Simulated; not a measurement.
# AsS2: from a guess to a relaxed structure

The task: take a trial cell of AsS2 to zero force and stress.

Computed with an electronic-structure code (DFT PBE, scalar-relativistic, plane waves, PAW, unless a step's input says otherwise).

### Step 1. The structure to begin with

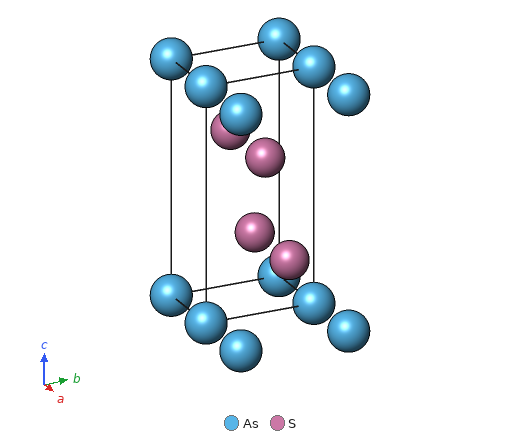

The starting structure, seen slightly off an axis (arsenic blue, sulfur pink). 2×1×1 cells are drawn. Atoms on the faces are drawn again on the opposite ones.

As a file:

```xyz
3
Lattice="3.6494 0.0000 0.0000 -1.8247 3.1605 0.0000 0.0000 0.0000 5.9136" Properties=species:S:1:pos:R:3 pbc="T T T"
As    0.0000    0.0000    0.0000
S     0.0000    2.1070    1.4784
S     1.8247    1.0535    4.4352
```

Recipe of the guess: species swapped into a database cell of MnBr2 (P-3m1, No. 164), with As on the Mn sites and S on the Br sites. The dimensions are guesses.

### Step 2. The guess as it stands, on a coarse mesh

Contents of input.yaml:

```yaml
crystal:
  lattice:
    - [3.64941845, 0.0, 0.0]
    - [-1.82470923, 3.16048909, 0.0]
    - [0.0, 0.0, 5.91358437]
  atoms:
    - { symbol: As, position: [0.0, 0.0, 0.0] }
    - { symbol: S, position: [0.33333333, 0.66666667, 0.25] }
    - { symbol: S, position: [0.66666667, 0.33333333, 0.75] }
basis:
  ecutwfc: 420
kpoints:
  mp_grid: { grid: [6, 6, 4] }
hamiltonian:
  xc: pbe
scf:
  occupations: { method: gaussian, width: 0.1 }
  lower_state_search: "off"
output:
  forces: true
  stress: true
  eigenvalues: true
```

The run is started by

```console
> dft run input.yaml --threads 1 --pin off --max-ram 2048MiB --backend cpu --events-out ev --progress --plain --runs-dir out
```

Standard output, cut to the lines that bear on the results:

```text
Warning: RAYON_NUM_THREADS=1 ignored (pool sized by the plan → 1); use --threads N
[...]
Pseudopotentials: kind: paw
Pseudopotential: As, paw, valence charge 15, recommended cutoff 420 eV (normal), As.paw
Pseudopotential: S, paw, valence charge 6, recommended cutoff 420 eV (normal), S.paw
Functional definition: PBE
[...]
Crystal: 3 atoms, lattice volume = 68.207 Å³
Basis set: ecut = 420 eV, 1315 PW (Γ), exchange–correlation on 50×50×80 points (8 copies of the dense FFT grid, shifted against one another)
Bands: 18, of which v1, the nominal top of the filled ones, is band 14 counted from 1 (13 counted from 0)
Symmetry: 12 space group operations
Space group: P-3m1 (ITA 164), of the structure as read, at distance tolerance 4.1e-5 Å
[...]
Free energy (F): -6659.928543 eV
[...]
E sigma→0 (E₀):  -6659.922265 eV
Entropy (-TS):   -0.012557 eV (-4.186 meV/atom)
Fermi energy:    5.707673 eV
[...]
--- Forces (eV/Å), atoms counted from 1 ---
  atom   1  As     0.00000000    -0.00000000     0.00000000
  atom   2  S      0.00000000    -0.00000000    -0.57630752
  atom   3  S     -0.00000000     0.00000000     0.57630752
[...]
--- Stress (GPa, compression-positive) ---
       -7.050765       0.000000      -0.000000
        0.000000      -7.050765       0.000000
        0.000000       0.000000      -2.789369
  P = ⅓ Tr σ = -5.6303 GPa (-56.303 kbar)
--- Band table (eV; the first three rows and the last of 24) ---
  k-point 0: bands = ["-30.6230", "-30.6177", "-30.6177", "-30.6145", "-30.6145", "-9.0808", "-6.4534", "-2.3639", "4.0677", "4.0677", "4.7400", "4.7616", "4.7616", "4.8549", "7.6769", "8.3424", "8.3424", "13.6368"]
[...]
```

Wall time 0.93 s (1 thread of AMD EPYC 9R14 (Zen 4), shared host); peak memory 0.38 GiB.

From the probe: pressure -5.6 GPa, largest force 0.58 eV/Å, gap on this mesh none (metal). A cheap, loose relaxation comes first.

[end of part 1 of 3]
